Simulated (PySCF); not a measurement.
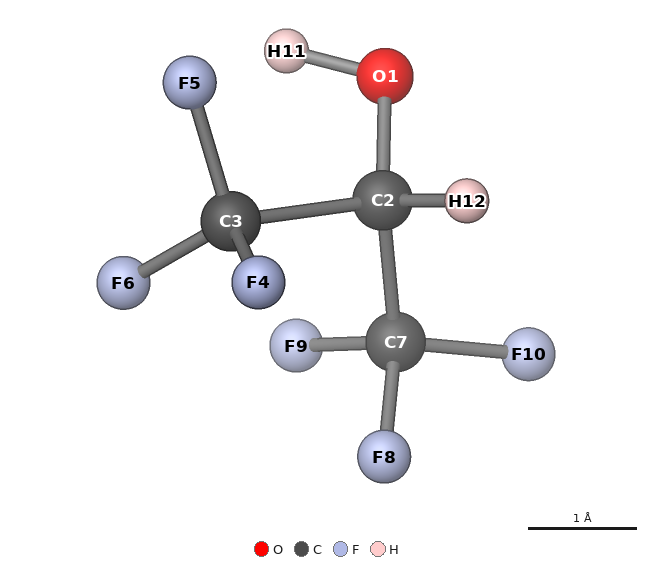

Orthographic view. Distant atoms are faded towards the background colour. Geometry: a frame of a GFN2-xTB molecular-dynamics simulation, not a minimum.

List the bonded neighbours of every atom.

O1: C2, H11
C2: O1, C3, C7, H12
C3: C2, F4, F5, F6
F4: C3
F5: C3
F6: C3
C7: C2, F8, F9, F10
F8: C7
F9: C7
F10: C7
(terminal hydrogens appear only as neighbours)

The PBE0/pcSseg-1 NMR shielding run behind this (12 atoms in its input) took 21 s (wall time) on one thread of Arm Neoverse V1, with a peak memory of 0.83 GiB. The host was shared with other jobs, which can slow a run.
